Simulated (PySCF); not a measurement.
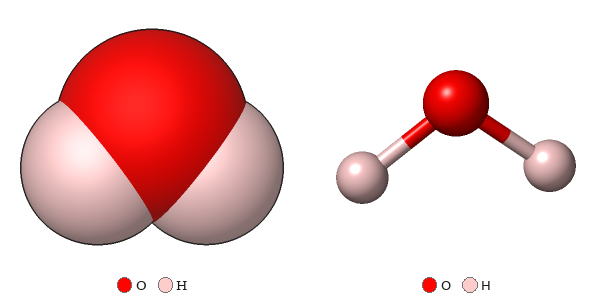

Simulated data, not a measurement (program: PySCF).

Both panels show the same species.

**Give the formula.**

H2O, 3 atoms: 2 hydrogen and 1 oxygen.

**Which point group does it belong to?**

C2v.

Run time: the PBE0-D4/def2-TZVP relaxation behind this (3 atoms in its input) took 2.3 s on 4 threads of AMD EPYC 9R45. The host was shared, so the time is rough.
